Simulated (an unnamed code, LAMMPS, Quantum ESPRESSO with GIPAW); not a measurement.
# From local structure to NMR parameters in Si6B8CaO25

The model is a borosilicate glass of 40 atoms, Si6B8CaO25, relaxed by DFT.

```
Si B Ca O
1.0
     8.14950    0.19255   -0.70493
     0.19255    7.82857   -0.60336
    -0.70493   -0.60336    8.94275
Si B Ca O
6 8 1 25
Direct
  0.89795 0.51925 0.08934
  0.76280 0.88762 0.81166
  0.85991 0.01799 0.52593
  0.33782 0.42097 0.44787
  0.21398 0.70032 0.03524
  0.14899 0.56104 0.70947
  0.44608 0.67466 0.29890
  0.44527 0.00444 0.79256
  0.02352 0.99824 0.03436
  0.84208 0.51139 0.77244
  0.15630 0.89266 0.64399
  0.67010 0.32262 0.53540
  0.73663 0.75336 0.29685
  0.06145 0.25908 0.23674
  0.51901 0.42832 0.83833
  0.69366 0.44680 0.66061
  0.79044 0.20797 0.49045
  0.81309 0.44546 0.91664
  0.34909 0.59816 0.37812
  0.99559 0.44769 0.72117
  0.05921 0.02379 0.58718
  0.76067 0.96429 0.65229
  0.83586 0.88410 0.36626
  0.76706 0.65615 0.16361
  0.08610 0.73237 0.63136
  0.38475 0.71607 0.15649
  0.60462 0.71418 0.36164
  0.13901 0.87932 0.98310
  0.92887 0.36350 0.19168
  0.51241 0.31113 0.45066
  0.45101 0.17376 0.82082
  0.07760 0.60141 0.09769
  0.31511 0.90662 0.70942
  0.57511 0.89141 0.84466
  0.87208 0.01532 0.95062
  0.29618 0.46059 0.62174
  0.18615 0.31473 0.35007
  0.26885 0.59118 0.88037
  0.84003 0.69601 0.80668
  0.07713 0.09289 0.17180
```

Atoms are numbered through the whole cell, in this order.

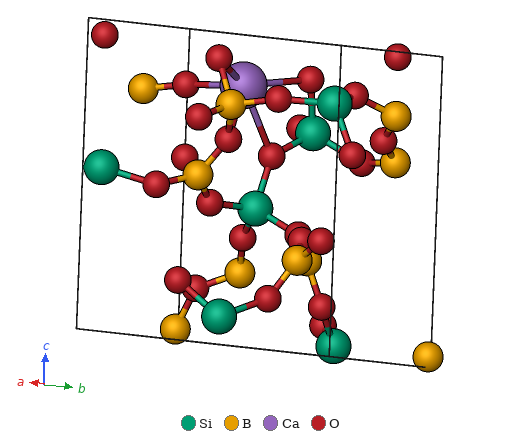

The relaxed model (silicon teal, boron orange, calcium purple, oxygen red). Bonds to atoms that aren't drawn are left out. Some periodic images of atoms are drawn too.

| atom | surroundings | mean bond (Å) |
| --- | --- | --- |
| Ca15 | Ca[5] | 2.339 |

**Question.** What NMR parameters does DFT with PBEsol give for these sites (GIPAW shieldings, PAW field gradients)?

σ_iso holds no macroscopic shape term. C_Q is for 43Ca.

| atom | σ_iso (ppm) | span (ppm) | C_Q (MHz) | η_Q |
| --- | --- | --- | --- | --- |
| Ca15 | 1087 | 178 | -4.38 | 0.60 |

A cell this small, quenched at 50 K/ps, samples local units but gives no reliable shares of them. Strain and the lack of motion tend to raise the couplings of tetrahedral and modifier sites above measured ones. The response used a single k-point, (¼, ¼, ¼). In tests on three oxide cells of about 25 atoms that left errors of 1 to 3.5 ppm on Si and Al, under 1 ppm on B, Li and H and 5 to 12 ppm on O (r.m.s., against a shifted 2×2×2 mesh); other nuclei were not tested. Spans missed by up to 10 ppm on Si and Al and by tens of ppm on O, so none are given for anions.

(Drawn from a calculation with the unnamed code and Quantum ESPRESSO with GIPAW.)

Measured cost of this study's runs, whether or not they are used above (PBEsol, CaSi6B8O25, 40 atoms), on shared hosts:

| program | run | k-mesh | cutoff | hardware | wall time |
| --- | --- | --- | --- | --- | --- |
| unnamed code | SCF and fields at the nuclei | 2×2×2 | 420 eV | 4 threads of Arm Neoverse V1 | 28 s |

Each time is that of one step. Some steps read the files of earlier runs, which need not all be listed here.

[Logs are printed without paths, hosts, clocks, repeated set-up lines and the standing remarks that a program may print on its own settings, such as how far it seeks lower states.]

[Hosts, paths, dates, database ids (printed as entryN), source tags and the programs' standing remarks are cut or masked in the printed files.]

[Where a shifted k mesh is named, it is that of the shielding runs; field gradients and relaxations by the unnamed code can have run on the unshifted mesh.]

[This study's Quantum ESPRESSO runs used a patched development version (8.0dev).]
